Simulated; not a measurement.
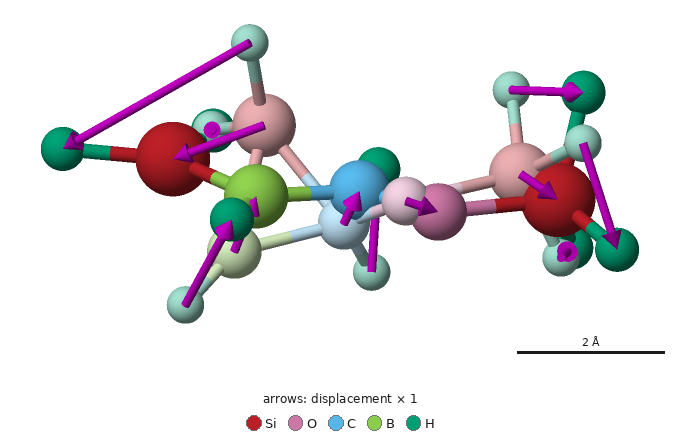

A relaxation of CH$_{7}$BOSi$_{2}$ (coarse preliminary run). The starting structure is drawn faded, the final one solid; purple arrows show the displacements, at their true length. The two geometries are superimposed by the best rigid fit.

A ball-and-stick model, seen at a tilt.

The start comes from a force field.

All numbers below come from RKS PBE-D4/def2-SVP.

Input
```yaml
crystal:
  periodic: [false, false, false]
  atoms:
    - {symbol: Si, position_ang: [-1.335500, -0.915500, 1.296600]}
    - {symbol: O, position_ang: [-1.082500, -0.065000, -0.215300]}
    - {symbol: C, position_ang: [0.245100, -0.230300, -0.551800]}
    - {symbol: B, position_ang: [0.679100, 0.469600, -1.923700]}
    - {symbol: Si, position_ang: [1.302100, 1.168900, -0.155400]}
    - {symbol: H, position_ang: [-1.155100, -2.299400, 1.126400]}
    - {symbol: H, position_ang: [-0.469100, -0.336700, 2.334200]}
    - {symbol: H, position_ang: [-2.743100, -0.628300, 1.674700]}
    - {symbol: H, position_ang: [0.707500, -1.242400, -0.431400]}
    - {symbol: H, position_ang: [0.507900, 0.521500, -3.071600]}
    - {symbol: H, position_ang: [0.640000, 2.477800, 0.097400]}
    - {symbol: H, position_ang: [2.780700, 1.024600, -0.146000]}
basis:
  gaussian: {orbitals: def2-SVP}
hamiltonian: {xc: pbe, dispersion: d4}
relax: {f_tol: 0.03, max_steps: 200}
```

Launched with:
```bash
dft run in.yaml --threads 4 --pin off --events-out ev --progress --plain --max-ram 10444MiB
```

### Which element moves most?

Hydrogen: up to 3.17 Å, against 1.34 Å for silicon.

### What did the optimiser do to the structure, and how much energy did it gain?

Over 24 geometry steps the energy falls by 1.706 eV. The largest force component goes from 2.5 to 0.027 eV/Å. H11 moves most after the best rigid fit: 3.17 Å. Largest moves by element: H 3.17 Å, Si 1.34 Å, B 0.85 Å, C 0.54 Å, O 0.47 Å. Some distances before and after: O2–Si5 2.686 → 4.058 Å, C3–Si5 1.798 → 2.744 Å, B4–Si5 2.001 → 1.893 Å, C3–B4 1.600 → 1.497 Å. Bonds break: C3–Si5 (1.80 → 2.74 Å). Among the angles between lasting bonds that change: C3–B4–Si5 58.6° → 107.5°, Si5–B4–H10 154.6° → 127.1°, B4–Si5–H11 108.6° → 130.0°.

Time and hardware: the run behind this (12 atoms in its input) took 32 s on 4 threads of Arm Neoverse V2. The host was shared, and the program was a development build.
